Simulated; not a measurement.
## Single-point calculation of HfF4

System: HfF4, multiplicity 4, SMILES [F][Hf]([F])([F])[F].
Method: UKS B3LYP5/def2-TZVPD.

The geometry comes from this level: PBE0-D4/def2-TZVP.

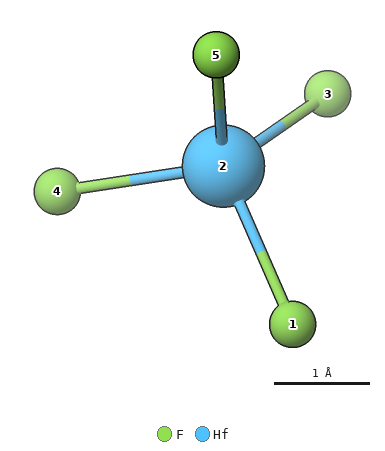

Fig. 1: The input geometry (ball-and-stick view, seen at a tilt; atoms are numbered from 1 in the order of the input). Sticks mark near contacts.

Input file
```yaml
crystal:
  periodic: [false, false, false]
  atoms:
    - {symbol: F, position_ang: [-0.900927, -0.144063, 1.650673]}
    - {symbol: Hf, position_ang: [0.009998, -0.014732, -0.008281]}
    - {symbol: F, position_ang: [1.636923, -0.985750, 0.086339]}
    - {symbol: F, position_ang: [-1.077937, -0.735924, -1.384845]}
    - {symbol: F, position_ang: [0.381842, 1.806871, -0.385287]}
basis:
  gaussian: {orbitals: def2-TZVPD, point_charges: [{charge: 0.50, position_ang: [5.984, 0.939, 0.606]}]}
magnetization: {spin_polarized: true, initial_magnetization: 3}
hamiltonian: {xc: {name: B3LYP5}}
scf: {lower_state_search: off}
```

Command:
```bash
dft run in.yaml --threads 4 --pin off --events-out ev --progress --plain --max-ram 10444MiB
```

What the program printed
```
Error: a molecule whose nuclei and cores have a total charge of 48 cannot have a net charge of 0 together with 3 unpaired electrons
```

Outcome

- outcome: refused by the program
- hardware: 4 threads of Arm Neoverse V2, 23 GiB of memory available, shared host

This input holds a deliberate fault: the charge and multiplicity don't fit the number of electrons. The program refused the input: “a molecule whose nuclei and cores have a total charge of 48 cannot have a net charge of 0 together with 3 unpaired electrons”

The run behind this (5 atoms in its input) lasted 0.05 s of wall time on 4 threads of Arm Neoverse V2. The machine was shared, and the program was a development build.
